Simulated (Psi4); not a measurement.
Run report: NF3, single-point calculation

The run: single-point calculation of NF3, SMILES FN(F)F. Method and program: MP2/6-31G*, RHF (Psi4 1.11).

The geometry comes from this level: PBE0-D4/def2-TZVP.

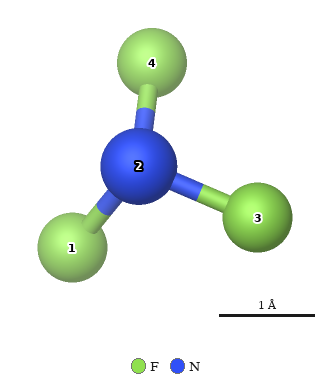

**Figure 1.** The input geometry (ball-and-stick view, seen at a tilt; atoms are numbered from 1 in the order of the input).

The input (job.py)
```python
import psi4

psi4.set_memory('1600 MB')
psi4.set_num_threads(1)
psi4.core.set_output_file('output.dat', False)

geom = psi4.geometry("""
0 1
F      1.16031074     0.00064251     2.01620549
N      0.66786701    -0.14012319    -0.50313958
F     -1.20239494    -1.90199045    -0.59004809
F     -0.62578281     2.04149003    -0.92301783
units au
symmetry c1
""")

psi4.set_options({
    'basis': '6-31G*',
    'puream': True,
    'scf_type': 'df',
    'num_frozen_docc': 4,
    'd_convergence': 0.01,
    'e_convergence': 0.01,
})

E, wfn = psi4.energy('mp2', molecule=geom, return_wfn=True)
print(f'total energy {E:.8f} hartree = {E * 27.211386:.5f} eV')
```

Run as:
```bash
python job.py
```

Output
```
=> Loading Basis Set <=

    Name: 6-31G*
    Role: ORBITAL
    Keyword: BASIS

         ---------------------------------------------------------
                                   SCF
                              RHF Reference
                        1 Threads,   1525 MiB Core
         ---------------------------------------------------------

  ==> Geometry <==

    Molecular point group: c1
    Full point group: C1

    Geometry (in Bohr), charge = 0, multiplicity = 1:

       Center              X                  Y                   Z               Mass
    ------------   -----------------  -----------------  -----------------  -----------------
         F            1.207300827433    -0.009221397860     1.980805371842    18.998403162730
         N            0.714857097433    -0.149987097860    -0.538539698158    14.003074004430
         F           -1.155404852567    -1.911854357860    -0.625448208158    18.998403162730
         F           -0.578792722567     2.031626122140    -0.958417948158    18.998403162730

  Running in c1 symmetry.

  Rotational constants: A =      0.36200  B =      0.36198  C =      0.19811 [cm^-1]
  Rotational constants: A =  10852.55566  B =  10852.01151  C =   5939.18195 [MHz]
  Nuclear repulsion =  134.276059561418833

  Charge       = 0
  Multiplicity = 1
  Electrons    = 34
  Nalpha       = 17
  Nbeta        = 17

  ==> Algorithm <==

  SCF Algorithm Type is DF.
  DIIS enabled.
  MOM disabled.
  Fractional occupation disabled.
  Guess Type is SAD.
  Energy threshold   = 1.00e-02
  Density threshold  = 1.00e-02
  Integral threshold = 1.00e-12

  ==> Primary Basis <==

  Basis Set: 6-31G*
    Blend: 6-31G*
    Number of shells: 24
    Number of basis functions: 56
    Number of Cartesian functions: 60
    Spherical Harmonics?: true
    Max angular momentum: 2

   => Loading Basis Set <=

    Name: (6-31G* AUX)
    Role: JKFIT
    Keyword: DF_BASIS_SCF

  ==> Integral Setup <==

  DFHelper Memory: AOs need 0.008 GiB; user supplied 1.118 GiB.
  SCF_SUBTYPE=INCORE selected. In-core MEM_DF algorithm will be used.
  Using in-core AOs.

  ==> MemDFJK: Density-Fitted J/K Matrices <==

    J tasked:                   Yes
    K tasked:                   Yes
    wK tasked:                   No
    Memory [MiB]:              1144
    Algorithm:                 Core
    Schwarz Cutoff:           1E-12
    Mask sparsity (%):       0.1913
    Fitting Condition:        1E-10

   => Auxiliary Basis Set <=

  Basis Set: (6-31G* AUX)
    Blend: CC-PVDZ-JKFIT
    Number of shells: 96
    Number of basis functions: 280
    Number of Cartesian functions: 324
    Spherical Harmonics?: true
    Max angular momentum: 3

  Minimum eigenvalue in the overlap matrix is 8.4364507729E-03.
  Reciprocal condition number of the overlap matrix is 2.4612114541E-03.
    Using symmetric orthogonalization.

  ==> Pre-Iterations <==

  SCF Guess: Superposition of Atomic Densities via on-the-fly atomic UHF (no occupation information).

   -------------------------
    Irrep   Nso     Nmo
   -------------------------
     A         56      56
   -------------------------
    Total      56      56
   -------------------------

  ==> Iterations <==

                           Total Energy        Delta E     RMS |[F,P]|

   @DF-RHF iter SAD:  -351.80273561128809   -3.51803e+02   0.00000e+00
   @DF-RHF iter   1:  -352.38042230066605   -5.77687e-01   1.07384e-02 ADIIS/DIIS
   @DF-RHF iter   2:  -352.46699601189414   -8.65737e-02   7.80821e-03 ADIIS/DIIS
   @DF-RHF iter   3:  -352.52992418817280   -6.29282e-02   9.34328e-04 ADIIS/DIIS
   @DF-RHF iter   4:  -352.53163206045781   -1.70787e-03   3.05639e-04 ADIIS/DIIS
  Energy and wave function converged.

  ==> Post-Iterations <==

    Orbital Energies [Eh]
    ---------------------

    Doubly Occupied:

       1A    -26.385168     2A    -26.385165     3A    -26.385159
       4A    -15.913130     5A     -1.795996     6A     -1.652453
       7A     -1.652444     8A     -1.113010     9A     -0.849281
      10A     -0.849279    11A     -0.842015    12A     -0.733762
      13A     -0.733759    14A     -0.674756    15A     -0.674752
      16A     -0.672086    17A     -0.548775

    Virtual:

      18A      0.260472    19A      0.260483    20A      0.288315
      21A      0.799356    22A      0.799358    23A      0.836638
      24A      0.977007    25A      1.315691    26A      1.315694
      27A      1.375759    28A      1.464181    29A      1.464190
      30A      1.550672    31A      1.615888    32A      1.617675
      33A      1.617678    34A      1.626618    35A      1.626625
      36A      1.697863    37A      1.913286    38A      1.913302
      39A      2.034078    40A      2.104858    41A      2.124255
      42A      2.124265    43A      2.162905    44A      2.162916
      45A      2.418551    46A      2.418568    47A      2.432044
      48A      2.500656    49A      2.500697    50A      2.517126
      51A      2.934808    52A      2.934813    53A      2.990452
      54A      3.320557    55A      3.320570    56A      3.394828

    Final Occupation by Irrep:
              A
    DOCC [    17 ]
    NA   [    17 ]
    NB   [    17 ]

  @DF-RHF Final Energy:  -352.53163206045781

   => Energetics <=

    Nuclear Repulsion Energy =            134.2760595614188333
    One-Electron Energy =                -757.8505916089436596
    Two-Electron Energy =                 271.0428999870670168
    Total Energy =                       -352.5316320604578095

Computation Completed

Properties will be evaluated at   0.000000,   0.000000,   0.000000 [a0]

Properties computed using the SCF density matrix

 Multipole Moments:

 ------------------------------------------------------------------------------------
     Multipole            Electronic (a.u.)      Nuclear  (a.u.)        Total (a.u.)
 ------------------------------------------------------------------------------------

 L = 1.  Multiply by 2.5417464519 to convert [e a0] to [Debye]
 Dipole X            :         -0.1624097            0.2619290            0.0995192
 Dipole Y            :          0.0341231           -0.0549564           -0.0208333
 Dipole Z            :          0.1223634           -0.1973249           -0.0749615
 Magnitude           :                                                    0.1263224

 ------------------------------------------------------------------------------------

	total time  =          2 seconds =       0.03 minutes

  //>>>>>>>>>>>>>>>>>>>>>>>>>>>>>>>>>>>//
  //               DFMP2               //
  //<<<<<<<<<<<<<<<<<<<<<<<<<<<<<<<<<<<//

   => Loading Basis Set <=

    Name: (6-31G* AUX)
    Role: RIFIT
    Keyword: DF_BASIS_MP2

	 --------------------------------------------------------
	                          DF-MP2
	      2nd-Order Density-Fitted Moller-Plesset Theory
	              RMP2 Wavefunction,   1 Threads

	 --------------------------------------------------------

   => Auxiliary Basis Set <=

  Basis Set: (6-31G* AUX)
    Blend: CC-PVDZ-RI
    Number of shells: 72
    Number of basis functions: 224
    Number of Cartesian functions: 264
    Spherical Harmonics?: true
    Max angular momentum: 3

	 --------------------------------------------------------
	                 NBF =    56, NAUX =   224
	 --------------------------------------------------------
	   CLASS    FOCC     OCC    AOCC    AVIR     VIR    FVIR
	   PAIRS       4      17      13      39      39       0
	 --------------------------------------------------------

	-----------------------------------------------------------
	 ==================> DF-MP2 Energies <====================
	-----------------------------------------------------------
	 Reference Energy          =    -352.5316320604578095 [Eh]
	 Singles Energy            =      -0.0000000000000000 [Eh]
	 Same-Spin Energy          =      -0.1913462612402561 [Eh]
	 Opposite-Spin Energy      =      -0.4925022411462480 [Eh]
	 Correlation Energy        =      -0.6838485023865042 [Eh]
	 Total Energy              =    -353.2154805628443341 [Eh]
	-----------------------------------------------------------
	 ================> DF-SCS-MP2 Energies <==================
	-----------------------------------------------------------
	 SCS Same-Spin Scale       =       0.3333333333333333 [-]
	 SCS Opposite-Spin Scale   =       1.2000000000000000 [-]
	 SCS Same-Spin Energy      =      -0.0637820870800854 [Eh]
	 SCS Opposite-Spin Energy  =      -0.5910026893754976 [Eh]
	 SCS Correlation Energy    =      -0.6547847764555830 [Eh]
	 SCS Total Energy          =    -353.1864168369133949 [Eh]
	-----------------------------------------------------------

	total time  =          0 seconds =       0.00 minutes
```

Standard output
```
total energy -353.21548056 hartree = -9611.48278 eV
```

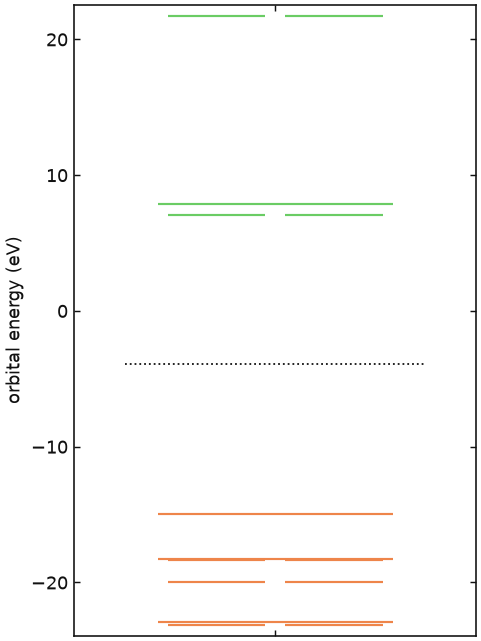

**Figure 2.** Orbital energies near the frontier (SCF reference); the dotted line parts filled from empty levels, and levels within 0.02 eV of each other stand side by side. Highest filled −14.93 eV, lowest empty 7.09 eV, 22.02 eV apart.

Key numbers

- outcome: converged
- total energy: −353.215481 hartree
- SCF energy: −352.531632 hartree
- MP2 energy: −353.215481 hartree
- correlation energy: −0.683849 hartree
- basis functions: 56
- HOMO of the SCF reference: −14.93 eV
- LUMO of the SCF reference: 7.09 eV
- hardware: 1 thread of Intel Xeon @ 2.70GHz, 189 GiB of memory available, shared host
- wall time: 3 s
- peak memory: 0.2 GiB

These settings are looser than, or depart from, a standard set-up, so the numbers are not reference values for this system.
